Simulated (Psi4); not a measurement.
Run report: C2HF2, single-point calculation

C2HF2, multiplicity 2, SMILES F[C]=CF, computed with B3LYP/def2-TZVP, UKS (Psi4 1.11).

The geometry comes from this level: PBE0-D4/def2-TZVP.

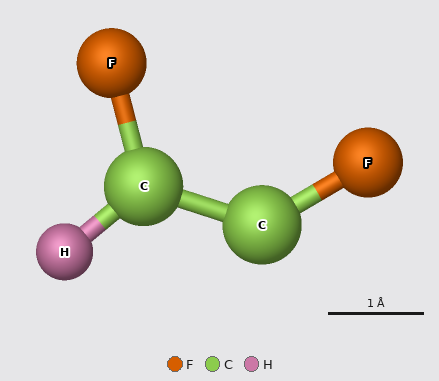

*The structure as given in the input (ball-and-stick view, seen on its broad side).*

Bond lengths as drawn: C–C 1.31 Å, C–F 1.29 to 1.34 Å and C–H 1.08 Å.

Key numbers

| quantity | value |
| --- | --- |
| outcome | converged |
| total energy | −276.484402 hartree |
| basis functions | 130 |
| ⟨S²⟩ | 0.760 |
| dipole moment | 1.23 D |
| hardware | 1 thread of Intel Xeon (Granite Rapids), 12 GiB of memory available, shared host |
| wall time | 9 s |
| peak memory | 0.58 GiB |

Input (c2hf2.py)
```python
import psi4

psi4.set_memory(1600000000)
psi4.set_num_threads(1)
psi4.core.set_output_file('output.dat', False)

geom = psi4.geometry("""
0 2
F     -1.049400     0.476000    -1.486200
C     -0.104000    -0.180300    -0.893200
C      0.314100    -0.175100     0.351300
F     -0.242000     0.599600     1.294700
H      1.131100    -0.793900     0.692000
units angstrom
symmetry c1
""")

psi4.set_options({
    'basis': 'def2-TZVP',
    'reference': 'uks',
    'scf_type': 'df',
    'guess': 'sad',
})

e = psi4.energy('b3lyp')
print(f'b3lyp energy: {e:.10f} Eh')
```

Launch command:
```bash
python c2hf2.py
```

The program's output
```
=> Loading Basis Set <=

    Name: DEF2-TZVP
    Role: ORBITAL
    Keyword: BASIS

         ---------------------------------------------------------
                                   SCF
                              UKS Reference
                        1 Threads,   1525 MiB Core
         ---------------------------------------------------------

  ==> Geometry <==

    Molecular point group: c1
    Full point group: C1

    Geometry (in Angstrom), charge = 0, multiplicity = 2:

       Center              X                  Y                   Z               Mass
    ------------   -----------------  -----------------  -----------------  -----------------
         F           -0.718100752618     0.232053327866    -1.336312934877    18.998403162730
         C            0.227299247382    -0.424246672134    -0.743312934877    12.000000000000
         C            0.645399247382    -0.419046672134     0.501187065123    12.000000000000
         F            0.089299247382     0.355653327866     1.444587065123    18.998403162730
         H            1.462399247382    -1.037846672134     0.841887065123     1.007825032230

  Running in c1 symmetry.

  Rotational constants: A =      0.89566  B =      0.18401  C =      0.15265 [cm^-1]
  Rotational constants: A =  26851.12464  B =   5516.59573  C =   4576.37418 [MHz]
  Nuclear repulsion =  105.172287960064480

  Charge       = 0
  Multiplicity = 2
  Electrons    = 31
  Nalpha       = 16
  Nbeta        = 15

  ==> Algorithm <==

  SCF Algorithm Type is DF.
  DIIS enabled.
  MOM disabled.
  Fractional occupation disabled.
  Guess Type is SAD.
  Energy threshold   = 1.00e-06
  Density threshold  = 1.00e-06
  Integral threshold = 1.00e-12

  ==> Primary Basis <==

  Basis Set: DEF2-TZVP
    Blend: DEF2-TZVP
    Number of shells: 48
    Number of basis functions: 130
    Number of Cartesian functions: 150
    Spherical Harmonics?: true
    Max angular momentum: 3

  ==> DFT Potential <==

   => LibXC <=

    Version 7.1.2

   => Composite Functional: B3LYP <=

    B3LYP Hyb-GGA Exchange-Correlation Functional

    Deriv               =              1
    GGA                 =           TRUE
    Meta                =          FALSE

    Exchange Hybrid     =           TRUE
    MP2 Hybrid          =          FALSE

   => Exchange Functionals <=

    0.0800   Slater exchange
    0.7200         Becke 88

   => Exact (HF) Exchange <=

    0.2000               HF

   => Correlation Functionals <=

    0.1900   Vosko, Wilk & Nusair (VWN5_RPA)
    0.8100   Lee, Yang & Parr

   => LibXC Density Thresholds  <==

    XC_HYB_GGA_XC_B3LYP:  1.00E-15

   => Molecular Quadrature <=

    Radial Scheme          =       TREUTLER
    Pruning Scheme         =           NONE
    Nuclear Scheme         =       TREUTLER

    Blocking Scheme        =         OCTREE
    BS radius alpha        =              1
    Pruning alpha          =              1
    Radial Points          =             75
    Spherical Points       =            302
    Total Points           =         109239
    Total Blocks           =            882
    Max Points             =            256
    Max Functions          =            127
    Weights Tolerance      =       1.00E-15

   => Loading Basis Set <=

    Name: (DEF2-TZVP AUX)
    Role: JKFIT
    Keyword: DF_BASIS_SCF

  ==> Integral Setup <==

  DFHelper Memory: AOs need 0.044 GiB; user supplied 0.794 GiB.
  SCF_SUBTYPE=INCORE selected. In-core MEM_DF algorithm will be used.
  Using in-core AOs.

  ==> MemDFJK: Density-Fitted J/K Matrices <==

    J tasked:                   Yes
    K tasked:                   Yes
    wK tasked:                   No
    Memory [MiB]:               813
    Algorithm:                 Core
    Schwarz Cutoff:           1E-12
    Mask sparsity (%):       2.8757
    Fitting Condition:        1E-10

   => Auxiliary Basis Set <=

  Basis Set: (DEF2-TZVP AUX)
    Blend: DEF2-UNIVERSAL-JKFIT
    Number of shells: 106
    Number of basis functions: 322
    Number of Cartesian functions: 384
    Spherical Harmonics?: true
    Max angular momentum: 4

  Cached 100.0% of DFT collocation blocks in 0.323 [GiB].

  Minimum eigenvalue in the overlap matrix is 1.5939446953E-04.
  Reciprocal condition number of the overlap matrix is 2.5354752306E-05.
    Using symmetric orthogonalization.

  ==> Pre-Iterations <==

  SCF Guess: Superposition of Atomic Densities via on-the-fly atomic UHF (no occupation information).

   -------------------------
    Irrep   Nso     Nmo
   -------------------------
     A        130     130
   -------------------------
    Total     130     130
   -------------------------

  ==> Iterations <==

                           Total Energy        Delta E     RMS |[F,P]|

   @DF-UKS iter SAD:  -276.09130224225771   -2.76091e+02   0.00000e+00
   @DF-UKS iter   1:  -276.34801099775609   -2.56709e-01   4.13540e-03 DIIS/ADIIS
   @DF-UKS iter   2:  -276.32388167741152    2.41293e-02   4.37449e-03 DIIS/ADIIS
   @DF-UKS iter   3:  -276.47098820640156   -1.47107e-01   1.37906e-03 DIIS/ADIIS
   @DF-UKS iter   4:  -276.48374201104548   -1.27538e-02   2.74280e-04 DIIS/ADIIS
   @DF-UKS iter   5:  -276.48430885226617   -5.66841e-04   9.16880e-05 DIIS
   @DF-UKS iter   6:  -276.48436551231919   -5.66601e-05   4.50882e-05 DIIS
   @DF-UKS iter   7:  -276.48438709020616   -2.15779e-05   1.58630e-05 DIIS
   @DF-UKS iter   8:  -276.48439868221402   -1.15920e-05   9.59740e-06 DIIS
   @DF-UKS iter   9:  -276.48440084872186   -2.16651e-06   5.87976e-06 DIIS
   @DF-UKS iter  10:  -276.48440195903589   -1.11031e-06   1.24705e-06 DIIS
   @DF-UKS iter  11:  -276.48440200651692   -4.74810e-08   3.12332e-07 DIIS
  Energy and wave function converged.

  ==> Post-Iterations <==

   Electrons on quadrature grid:
      Nalpha   =   16.0000001421 ; deviation = 1.421e-07
      Nbeta    =   15.0000005856 ; deviation = 5.856e-07
      Ntotal   =   31.0000007277 ; deviation = 7.277e-07

   @Spin Contamination Metric:   9.559986273E-03
   @S^2 Expected:                7.500000000E-01
   @S^2 Observed:                7.595599863E-01
   @S   Expected:                5.000000000E-01
   @S   Observed:                5.000000000E-01

    Orbital Energies [Eh]
    ---------------------

    Alpha Occupied:

       1A    -24.757072     2A    -24.710948     3A    -10.297462
       4A    -10.273828     5A     -1.298724     6A     -1.245650
       7A     -0.799878     8A     -0.649733     9A     -0.579416
      10A     -0.560571    11A     -0.526960    12A     -0.506907
      13A     -0.477426    14A     -0.411914    15A     -0.301012
      16A     -0.282877

    Alpha Virtual:

      17A      0.003673    18A      0.032310    19A      0.074025
      20A      0.149378    21A      0.169460    22A      0.191655
      23A      0.211890    24A      0.248518    25A      0.272982
      26A      0.294567    27A      0.322739    28A      0.351223
      29A      0.450059    30A      0.470719    31A      0.512821
      32A      0.513351    33A      0.526849    34A      0.617280
      35A      0.643420    36A      0.658971    37A      0.699951
      38A      0.733778    39A      0.761970    40A      0.879388
      41A      0.911210    42A      0.931703    43A      0.938448
      44A      1.033654    45A      1.090075    46A      1.102402
      47A      1.153487    48A      1.287319    49A      1.349505
      50A      1.391385    51A      1.491669    52A      1.497632
      53A      1.569584    54A      1.726350    55A      1.754138
      56A      1.770895    57A      1.911403    58A      1.929298
      59A      2.032166    60A      2.093747    61A      2.100887
      62A      2.141821    63A      2.202111    64A      2.323900
      65A      2.333080    66A      2.355714    67A      2.459283
      68A      2.524402    69A      2.548629    70A      2.600614
      71A      2.645398    72A      2.646693    73A      2.786648
      74A      2.826519    75A      2.838854    76A      2.928729
      77A      2.943797    78A      2.976984    79A      2.982172
      80A      3.023886    81A      3.127519    82A      3.147131
      83A      3.184974    84A      3.266859    85A      3.320772
      86A      3.338209    87A      3.356151    88A      3.409185
      89A      3.614842    90A      3.688836    91A      3.698875
      92A      3.780929    93A      3.862144    94A      4.021630
      95A      4.034632    96A      4.208276    97A      4.290782
      98A      4.304523    99A      4.533406   100A      4.655789
     101A      4.954139   102A      5.418868   103A      6.804001
     104A      6.804316   105A      6.846155   106A      6.849677
     107A      6.912553   108A      6.933360   109A      6.981637
     110A      6.988740   111A      7.155673   112A      7.244097
     113A      7.305693   114A      7.345491   115A      7.409287
     116A      7.576294   117A      8.249247   118A      8.282996
     119A      8.305990   120A      8.374275   121A      8.675418
     122A      8.732650   123A      8.782315   124A      8.857847
     125A      8.918688   126A      8.976902   127A     22.020081
     128A     22.707839   129A     56.858381   130A     57.161157

    Beta Occupied:

       1A    -24.751946     2A    -24.709556     3A    -10.281039
       4A    -10.273449     5A     -1.287484     6A     -1.242098
       7A     -0.782019     8A     -0.639379     9A     -0.570191
      10A     -0.542683    11A     -0.519615    12A     -0.486315
      13A     -0.478085    14A     -0.407178    15A     -0.273486

    Beta Virtual:

      16A     -0.131397    17A      0.019869    18A      0.039613
      19A      0.075129    20A      0.160608    21A      0.185088
      22A      0.193427    23A      0.220520    24A      0.254545
      25A      0.277105    26A      0.303377    27A      0.329970
      28A      0.357224    29A      0.457285    30A      0.473812
      31A      0.521322    32A      0.521743    33A      0.547173
      34A      0.619261    35A      0.651919    36A      0.662234
      37A      0.710402    38A      0.738038    39A      0.766175
      40A      0.889427    41A      0.926278    42A      0.936794
      43A      0.942561    44A      1.054078    45A      1.096278
      46A      1.110470    47A      1.171378    48A      1.322735
      49A      1.356529    50A      1.404788    51A      1.504565
      52A      1.518756    53A      1.579757    54A      1.736548
      55A      1.757101    56A      1.774765    57A      1.914954
      58A      1.934879    59A      2.043942    60A      2.101871
      61A      2.108695    62A      2.143870    63A      2.211946
      64A      2.332221    65A      2.339061    66A      2.361672
      67A      2.468206    68A      2.536912    69A      2.562854
      70A      2.614289    71A      2.656251    72A      2.663095
      73A      2.799884    74A      2.844658    75A      2.865040
      76A      2.939739    77A      2.948401    78A      3.013571
      79A      3.015426    80A      3.033348    81A      3.160521
      82A      3.168492    83A      3.192724    84A      3.286067
      85A      3.329224    86A      3.352607    87A      3.375392
      88A      3.423944    89A      3.618963    90A      3.695257
      91A      3.710854    92A      3.785868    93A      3.872298
      94A      4.045088    95A      4.049048    96A      4.225604
      97A      4.301828    98A      4.317723    99A      4.552140
     100A      4.672967   101A      4.961101   102A      5.425337
     103A      6.812430   104A      6.812827   105A      6.846268
     106A      6.849875   107A      6.917342   108A      6.939443
     109A      6.985964   110A      6.991554   111A      7.159219
     112A      7.250780   113A      7.310449   114A      7.350549
     115A      7.419016   116A      7.586224   117A      8.260737
     118A      8.294095   119A      8.309237   120A      8.377841
     121A      8.679326   122A      8.743546   123A      8.786234
     124A      8.867778   125A      8.924707   126A      8.983360
     127A     22.031347   128A     22.717163   129A     56.861621
     130A     57.164305

    Final Occupation by Irrep:
              A
    DOCC [    15 ]
    SOCC [     1 ]
    NA   [    16 ]
    NB   [    15 ]

  @DF-UKS Final Energy:  -276.48440200651692

   => Energetics <=

    Nuclear Repulsion Energy =            105.1722879600644802
    One-Electron Energy =                -589.7596986272990307
    Two-Electron Energy =                 234.0518459735094154
    DFT Exchange-Correlation Energy =     -25.9488373127917455
    Empirical Dispersion Energy =           0.0000000000000000
    VV10 Nonlocal Energy =                  0.0000000000000000
    Total Energy =                       -276.4844020065169161

  UHF NO Occupations:
  HONO-2 :   14  A 1.9993684
  HONO-1 :   15  A 1.9961469
  HONO-0 :   16  A 1.0000000
  LUNO+0 :   17  A 0.0038531
  LUNO+1 :   18  A 0.0006316
  LUNO+2 :   19  A 0.0001653
  LUNO+3 :   20  A 0.0000586

Computation Completed

Properties will be evaluated at   0.000000,   0.000000,   0.000000 [a0]

Properties computed using the SCF density matrix

 Multipole Moments:

 ------------------------------------------------------------------------------------
     Multipole            Electronic (a.u.)      Nuclear  (a.u.)        Total (a.u.)
 ------------------------------------------------------------------------------------

 L = 1.  Multiply by 2.5417464519 to convert [e a0] to [Debye]
 Dipole X            :         -1.6132033            1.9641372            0.3509340
 Dipole Y            :          1.2008333           -1.5273652           -0.3265318
 Dipole Z            :         -0.7426841            0.6871026           -0.0555815
 Magnitude           :                                                    0.4825629

 ------------------------------------------------------------------------------------

	total time  =          8 seconds =       0.13 minutes
```
